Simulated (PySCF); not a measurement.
CH2AlClO3 (SMILES [OH][Al]([OH])[O][C]Cl) (triplet)

The calculation's input:

```
{"job": {"kind": "epr"}, "charge": 0, "multiplicity": 3}
C     -0.377261    -0.941309    -2.041742
Cl     0.261865    -0.885258    -3.624074
O      0.055500    -0.215287    -1.049501
Al    -0.043011     0.136655     0.621033
O     -1.175170    -0.686751     1.557110
O      0.998190     1.301884     1.253547
H     -1.316899    -0.549416     2.494524
H      1.642784     1.810909     0.760802
```

Launched as:

```sh
OMP_NUM_THREADS=1 python cluster_run.py task.json out
```

Geometry: PBE0-D3(BJ)/def2-SVP.

These are results of UKS B3LYP, IGLO-III on Al C Cl O, pcH-1 on H, non-relativistic, mean-field spin-orbit, GIAO in PySCF, not measurements.

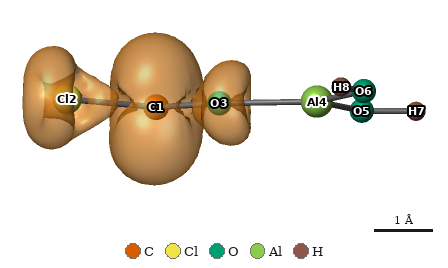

Figure 1. Isosurfaces of the spin density (α minus β) at +0.05 (orange) and −0.05 e/Å³ (purple), seen from one side.

Question: Describe the spin distribution.

Answer: The unpaired spin (2 electrons) lies mostly on C1 (about 1.3), Cl2 (about 0.3) and O3 (about 0.3), in electrons by Hirshfeld's partition. Only one sign reaches the isovalue.

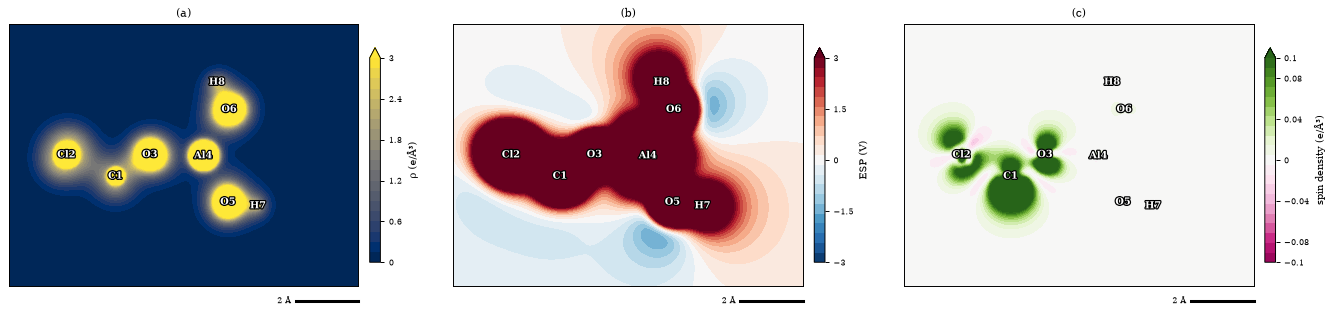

Figure 2. (a) electron density; (b) molecular electrostatic potential; (c) spin density (α minus β) on the molecular plane.

Question: Interpret the plot.

Answer:
- Atoms in the plane: C, Cl, O, Al and H.
- C–O (1.30 Å): ρ at the midpoint is about 2.5 e/Å³.
- Al–O (1.68 Å): ρ at the midpoint is about 0.91 e/Å³.
- C–Cl (1.71 Å): ρ is about 1.5 e/Å³ halfway.
- O–H (0.96 Å): ρ at the midpoint is about 3.7 e/Å³.
- In this plane, outside the dense part of the molecule, the potential is most negative (−1.6 V) near O5.

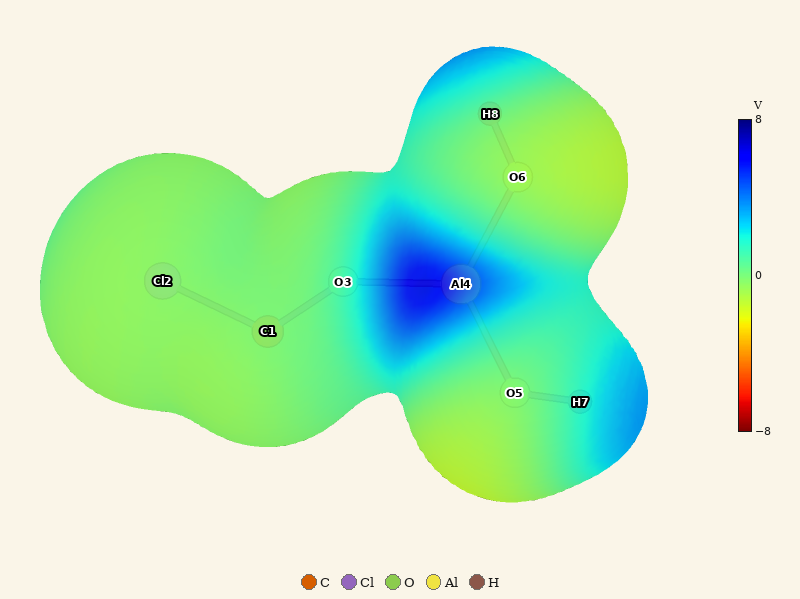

Figure 3. The electrostatic potential painted on the density surface at 0.004 e/bohr³, seen at a tilt; red is negative and blue positive.

Question: Where is the surface potential most negative and most positive?

Answer: The most negative region (about −1.4 V) lies over O5, the most positive (about +6.0 V) over Al4. Cl2 shows a σ-hole: about +0.8 V at the tip opposite its bond, against about −0.5 V on its flanks. O5 is a likely acceptor of a hydrogen bond.

The PySCF run behind this (8 atoms in its input) needed 67 s of wall time on one thread of Arm Neoverse V1, with a peak memory of 0.87 GiB. The host was shared with other jobs.
